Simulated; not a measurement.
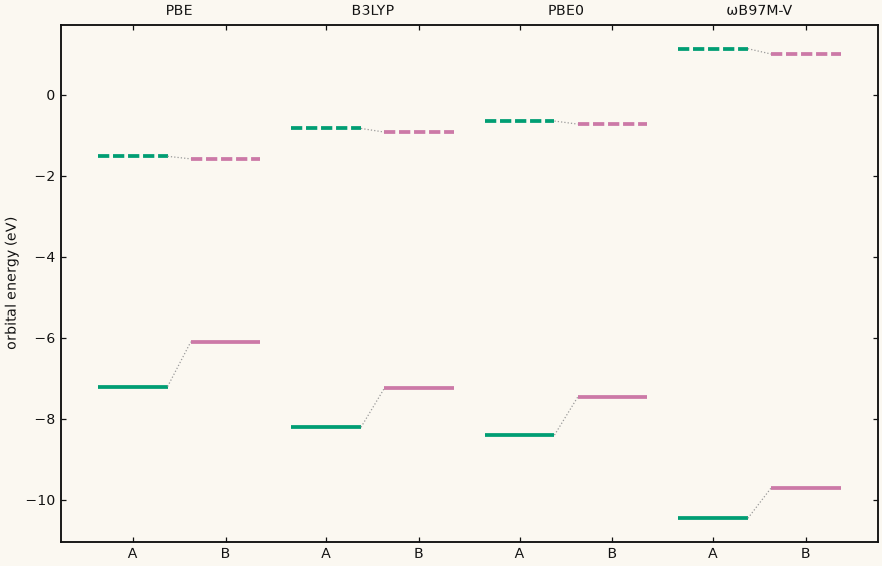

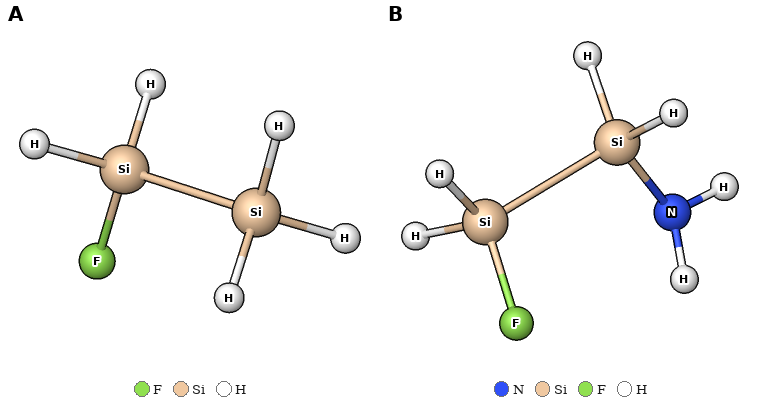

One change: A, Si₂H₅F (SMILES F[SiH2][SiH3]), becomes B, Si₂NH₆F (SMILES N[SiH2][SiH2]F). H on Si is replaced by NH₂. HOMO (solid) and LUMO (dashed) computed in def2-TZVPP at PBE0-D4/def2-TZVP geometries, both minima by their frequencies, gas phase. Empty levels above zero depend strongly on the basis.

**What does the change do to HOMO and LUMO?**

PBE: the HOMO rises by 1.11 eV, the LUMO falls by 0.06 eV, and the separation goes from 5.68 to 4.52 eV. B3LYP: the HOMO rises by 0.96 eV, the LUMO falls by 0.09 eV, and the separation goes from 7.38 to 6.33 eV. PBE0: the HOMO rises by 0.94 eV, the LUMO falls by 0.08 eV, and the separation goes from 7.75 to 6.74 eV. ωB97M-V: the HOMO rises by 0.75 eV, the LUMO falls by 0.13 eV, and the separation goes from 11.59 to 10.71 eV.

**Do the functionals agree on the effect?**

They agree on the direction for both levels; the HOMO shift lies between 0.75 and 1.11 eV and the LUMO shift between −0.13 and −0.06 eV, while the separations themselves differ by up to 6.2 eV between functionals.

Caveats: one conformer of each flexible molecule.
